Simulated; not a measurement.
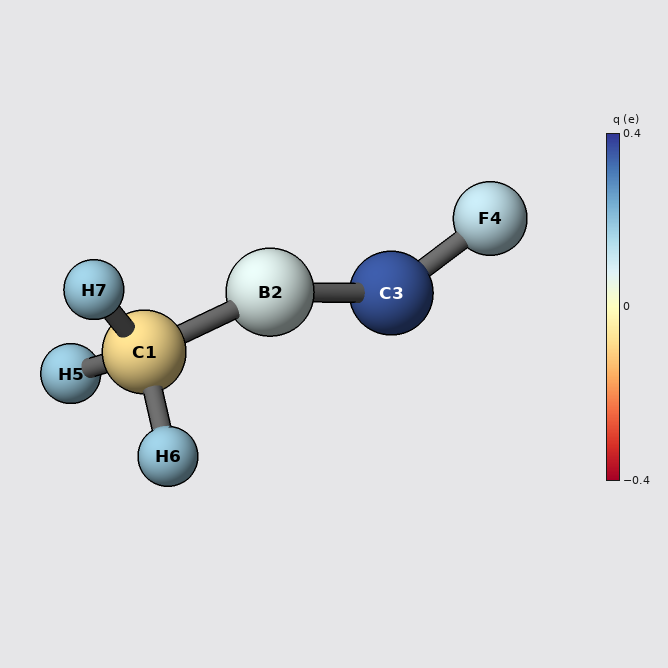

Atoms are coloured by their Mulliken charges. The species has charge +1 and is a spin singlet. The computed structure is the end point of a PBE-D4/def2-SVP optimisation. No frequency run is at hand to confirm it as a minimum. Level of theory: RKS PBE-D4/def2-SVP.

Q: Which atom carries the highest charge (most positive or least negative)?

A: C3 (0.35 e).

Q: And the lowest?

A: C1 (−0.08 e).

List the Mulliken charges.

```tsv
atom	value (e)
C1	−0.08
B2	0.07
C3	0.35
F4	0.12
H5	0.18
H6	0.18
H7	0.18
```

Mulliken values depend strongly on the basis set and can even reverse the polarity of a bond.

Timing: the run behind this (7 atoms in its input) took 7.5 s of wall time on 2 threads of Arm Neoverse V2. The host was shared, so the time is rough. The program was a development build.
